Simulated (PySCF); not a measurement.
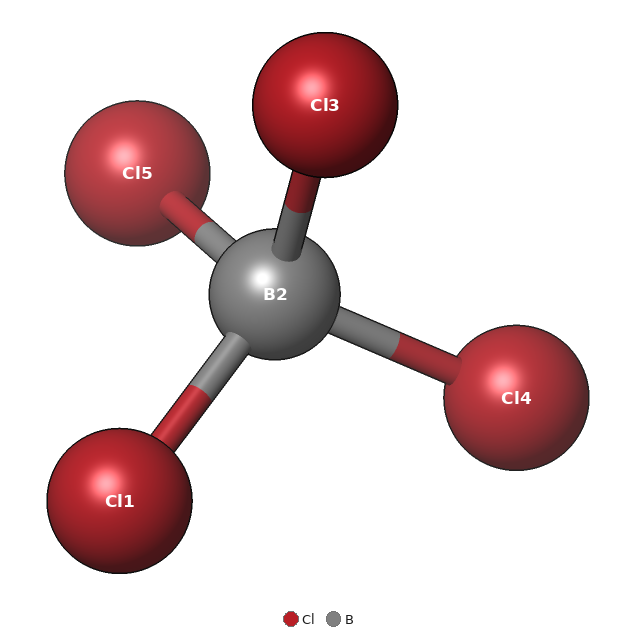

State: charge −1, singlet. Computed geometry: GFN2-xTB optimisation. No frequency run is at hand to confirm it as a minimum. Electric field gradients from the ground-state density, B3LYP/pcJ-1 (PySCF 2.14.0), non-relativistic apart from any core potentials.

Give the largest field-gradient component, the quadrupole coupling constant and the asymmetry for 35Cl at Cl1 (Q = −81.7 mb).

```tsv
atom	V_zz (a.u.)	e²qQ/h (MHz)	η
Cl1	2.412	−46.3	0.00
```

The geometry is semi-empirical. Around B such bond lengths and angles can be off by a tenth of an ångström or more and by several degrees, and values that hang on the shape move with them.

The B3LYP/pcJ-1 indirect spin-spin coupling run behind this (5 atoms in its input) took 7.1 s on one thread (processor not recorded).
